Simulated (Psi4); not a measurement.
Run report: TiH₂S₂F₂, single-point calculation

System: TiH₂S₂F₂, SMILES [F][Ti]([F])([SH])[SH].
Method: PBE/6-31G*, RKS (Psi4 1.11).

The geometry comes from this level: PBE0-D4/def2-TZVP.

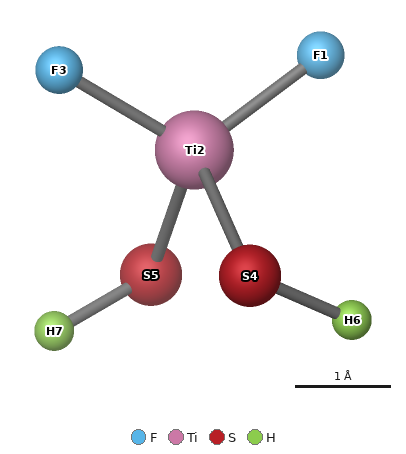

*The input geometry (ball-and-stick view, seen at a tilt; atoms are numbered from 1 in the order of the input). Sticks mark near contacts.*

### Input (job.in)
```
memory 1.6 GB

molecule {
  0 1
  F     -0.369600    -2.120800    -0.183800
  Ti     0.233900    -0.548500     0.261500
  F      1.483400    -0.520600     1.475100
  S     -1.415500     0.763400     1.120700
  S      0.957300     0.353400    -1.698900
  H     -2.195700     0.534500     0.045400
  H      1.367200     1.470600    -1.065600
  symmetry c1
}

set basis 6-31G*
set scf_type df
set diis_max_vecs 4

energy("pbe")
```

Run on 1 thread of Intel Xeon (Sapphire Rapids), 16 GiB of memory available, shared host.

Command:
```bash
psi4 -i job.in -o job.out -n 1
```

### What the program printed
```
Psi4 1.11 release

   => Loading Basis Set <=

    Name: 6-31G*
    Role: ORBITAL
    Keyword: BASIS

         ---------------------------------------------------------
                                   SCF
                              RKS Reference
                        1 Threads,   1525 MiB Core
         ---------------------------------------------------------

  ==> Geometry <==

    Molecular point group: c1
    Full point group: C1

    Geometry (in Angstrom), charge = 0, multiplicity = 1:

       Center              X                  Y                   Z               Mass
    ------------   -----------------  -----------------  -----------------  -----------------
         F           -0.480793904676    -1.865675110072    -0.299376467285    18.998403162730
         TI           0.122706095324    -0.293375110072     0.145923532715    47.947941980000
         F            1.372206095324    -0.265475110072     1.359523532715    18.998403162730
         S           -1.526693904676     1.018524889928     1.005123532715    31.972071174400
         S            0.846106095324     0.608524889928    -1.814476467285    31.972071174400
         H           -2.306893904676     0.789624889928    -0.070176467285     1.007825032230
         H            1.256006095324     1.725724889928    -1.181176467285     1.007825032230

  Running in c1 symmetry.

  Rotational constants: A =      0.07761  B =      0.05432  C =      0.04721 [cm^-1]
  Rotational constants: A =   2326.58979  B =   1628.54726  C =   1415.46271 [MHz]
  Nuclear repulsion =  459.889019262491900

  Charge       = 0
  Multiplicity = 1
  Electrons    = 74
  Nalpha       = 37
  Nbeta        = 37

  ==> Algorithm <==

  SCF Algorithm Type is DF.
  DIIS enabled.
  MOM disabled.
  Fractional occupation disabled.
  Guess Type is SAD.
  Energy threshold   = 1.00e-06
  Density threshold  = 1.00e-06
  Integral threshold = 1.00e-12

  ==> Primary Basis <==

  Basis Set: 6-31G*
    Blend: 6-31G*
    Number of shells: 44
    Number of basis functions: 111
    Number of Cartesian functions: 111
    Spherical Harmonics?: false
    Max angular momentum: 3

  ==> DFT Potential <==

   => LibXC <=

    Version 7.1.2

   => Composite Functional: PBE <=

    PBE GGA Exchange-Correlation Functional

    Deriv               =              1
    GGA                 =           TRUE
    Meta                =          FALSE

    Exchange Hybrid     =          FALSE
    MP2 Hybrid          =          FALSE

   => Exchange Functionals <=

    1.0000     XC_GGA_X_PBE

   => Correlation Functionals <=

    1.0000     XC_GGA_C_PBE

   => LibXC Density Thresholds  <==

    XC_GGA_C_PBE:  1.00E-12
    XC_GGA_X_PBE:  1.00E-15

   => Molecular Quadrature <=

    Radial Scheme          =       TREUTLER
    Pruning Scheme         =           NONE
    Nuclear Scheme         =       TREUTLER

    Blocking Scheme        =         OCTREE
    BS radius alpha        =              1
    Pruning alpha          =              1
    Radial Points          =             75
    Spherical Points       =            302
    Total Points           =         152800
    Total Blocks           =           1222
    Max Points             =            256
    Max Functions          =            107
    Weights Tolerance      =       1.00E-15

   => Loading Basis Set <=

    Name: (6-31G* AUX)
    Role: JKFIT
    Keyword: DF_BASIS_SCF

  ==> Integral Setup <==

  DFHelper Memory: AOs need 0.089 GiB; user supplied 0.758 GiB.
  SCF_SUBTYPE=INCORE selected. In-core MEM_DF algorithm will be used.
  Using in-core AOs.

  ==> MemDFJK: Density-Fitted J/K Matrices <==

    J tasked:                   Yes
    K tasked:                    No
    wK tasked:                   No
    Memory [MiB]:               776
    Algorithm:                 Core
    Schwarz Cutoff:           1E-12
    Mask sparsity (%):       2.5323
    Fitting Condition:        1E-10

   => Auxiliary Basis Set <=

  Basis Set: (6-31G* AUX)
    Blend: CC-PVDZ-JKFIT + DEF2-UNIVERSAL-JKFIT
    Number of shells: 196
    Number of basis functions: 849
    Number of Cartesian functions: 849
    Spherical Harmonics?: false
    Max angular momentum: 6

  Cached 100.0% of DFT collocation blocks in 0.359 [GiB].

  Minimum eigenvalue in the overlap matrix is 5.6747357209E-03.
  Reciprocal condition number of the overlap matrix is 9.2893602280E-04.
    Using symmetric orthogonalization.

  ==> Pre-Iterations <==

  SCF Guess: Superposition of Atomic Densities via on-the-fly atomic UHF (no occupation information).

   -------------------------
    Irrep   Nso     Nmo
   -------------------------
     A        111     111
   -------------------------
    Total     111     111
   -------------------------

  ==> Iterations <==

                           Total Energy        Delta E     RMS |[F,P]|

   @DF-RKS iter SAD: -1845.27421546064238   -1.84527e+03   0.00000e+00
   @DF-RKS iter   1: -1845.86331545556436   -5.89100e-01   7.13388e-03 ADIIS/DIIS
   @DF-RKS iter   2: -1841.09741333676516    4.76590e+00   3.84512e-02 ADIIS/DIIS
   @DF-RKS iter   3: -1845.95009571873925   -4.85268e+00   5.68507e-03 ADIIS/DIIS
   @DF-RKS iter   4: -1845.99811167558096   -4.80160e-02   5.02368e-03 ADIIS/DIIS
   @DF-RKS iter   5: -1846.13026358706702   -1.32152e-01   7.76109e-04 ADIIS/DIIS
   @DF-RKS iter   6: -1846.13051443481140   -2.50848e-04   7.50412e-04 ADIIS/DIIS
   @DF-RKS iter   7: -1846.13314207817848   -2.62764e-03   1.10200e-04 ADIIS/DIIS
   @DF-RKS iter   8: -1846.13324123271718   -9.91545e-05   1.03017e-05 DIIS
   @DF-RKS iter   9: -1846.13324187463195   -6.41915e-07   6.11200e-06 DIIS
   @DF-RKS iter  10: -1846.13324204949458   -1.74863e-07   2.81082e-06 DIIS
   @DF-RKS iter  11: -1846.13324207086157   -2.13670e-08   2.33451e-06 DIIS
   @DF-RKS iter  12: -1846.13324209601342   -2.51518e-08   4.02459e-07 DIIS
  Energy and wave function converged.

  ==> Post-Iterations <==

   Electrons on quadrature grid:
      Ntotal   =   74.0000041878 ; deviation = 4.188e-06

    Orbital Energies [Eh]
    ---------------------

    Doubly Occupied:

       1A   -177.774786     2A    -88.073729     3A    -88.073720
       4A    -24.296231     5A    -24.296227     6A    -19.565363
       7A    -16.354108     8A    -16.351346     9A    -16.351343
      10A     -7.689391    11A     -7.689381    12A     -5.711806
      13A     -5.711789    14A     -5.706341    15A     -5.706327
      16A     -5.704148    17A     -5.704130    18A     -2.301903
      19A     -1.475680    20A     -1.459763    21A     -1.452539
      22A     -1.065156    23A     -1.054339    24A     -0.673650
      25A     -0.667532    26A     -0.416933    27A     -0.415139
      28A     -0.401596    29A     -0.389779    30A     -0.387868
      31A     -0.383838    32A     -0.374801    33A     -0.366450
      34A     -0.296648    35A     -0.287320    36A     -0.271154
      37A     -0.241908

    Virtual:

      38A     -0.142677    39A     -0.130266    40A     -0.109691
      41A     -0.087477    42A     -0.086699    43A     -0.039301
      44A     -0.007234    45A      0.012976    46A      0.025347
      47A      0.041141    48A      0.055552    49A      0.149223
      50A      0.172246    51A      0.172340    52A      0.197774
      53A      0.298722    54A      0.304912    55A      0.311094
      56A      0.343648    57A      0.359787    58A      0.404846
      59A      0.405091    60A      0.452032    61A      0.534839
      62A      0.582968    63A      0.617901    64A      0.617977
      65A      0.665974    66A      0.684401    67A      0.702395
      68A      0.708472    69A      0.717116    70A      0.760194
      71A      0.823244    72A      0.846652    73A      0.914928
      74A      0.964317    75A      1.028098    76A      1.061387
      77A      1.073210    78A      1.132365    79A      1.153754
      80A      1.183282    81A      1.213826    82A      1.217474
      83A      1.320998    84A      1.324477    85A      1.415588
      86A      1.517655    87A      1.527307    88A      1.531007
      89A      1.622039    90A      1.642067    91A      1.679474
      92A      1.743520    93A      1.754285    94A      1.755973
      95A      1.783222    96A      1.791543    97A      1.879480
      98A      1.992645    99A      2.003465   100A      2.016028
     101A      2.232511   102A      2.371932   103A      2.398568
     104A      2.474932   105A      3.090918   106A      3.240359
     107A      3.790958   108A      3.803086   109A      4.025617
     110A      4.061818   111A      5.166040

    Final Occupation by Irrep:
              A
    DOCC [    37 ]
    NA   [    37 ]
    NB   [    37 ]

  @DF-RKS Final Energy: -1846.13324209601342

   => Energetics <=

    Nuclear Repulsion Energy =            459.8890192624918996
    One-Electron Energy =               -3460.8639122468325695
    Two-Electron Energy =                1269.2015903557503407
    DFT Exchange-Correlation Energy =    -114.3599394674229757
    Empirical Dispersion Energy =           0.0000000000000000
    VV10 Nonlocal Energy =                  0.0000000000000000
    Total Energy =                      -1846.1332420960134186

Computation Completed

Properties will be evaluated at   0.000000,   0.000000,   0.000000 [a0]

Properties computed using the SCF density matrix

 Multipole Moments:

 ------------------------------------------------------------------------------------
     Multipole            Electronic (a.u.)      Nuclear  (a.u.)        Total (a.u.)
 ------------------------------------------------------------------------------------

 L = 1.  Multiply by 2.5417464519 to convert [e a0] to [Debye]
 Dipole X            :          2.2360530           -2.3017789           -0.0657260
 Dipole Y            :         -5.3478282            5.5057962            0.1579679
 Dipole Z            :          2.6601116           -2.7388908           -0.0787791
 Magnitude           :                                                    0.1883612

 ------------------------------------------------------------------------------------

	total time  =          7 seconds =       0.12 minutes

    Psi4 run time: 0:00:07.01
```

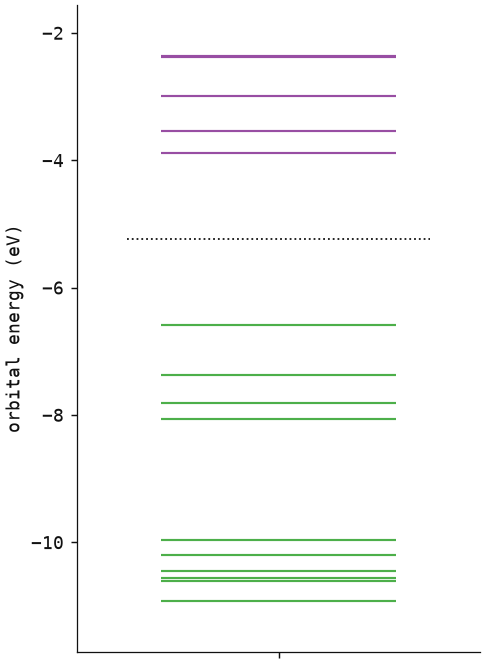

*Orbital energies near the frontier; the dotted line parts filled from empty levels, and levels within 0.02 eV of each other stand side by side.*

Highest filled −6.58 eV, lowest empty −3.88 eV, 2.70 eV apart.

### Summary

- outcome: converged
- total energy: −1846.133242 hartree
- basis functions: 111
- HOMO: −6.58 eV
- LUMO: −3.88 eV
- dipole moment: 0.48 D
- wall time: 8.4 s
- peak memory: 0.68 GiB
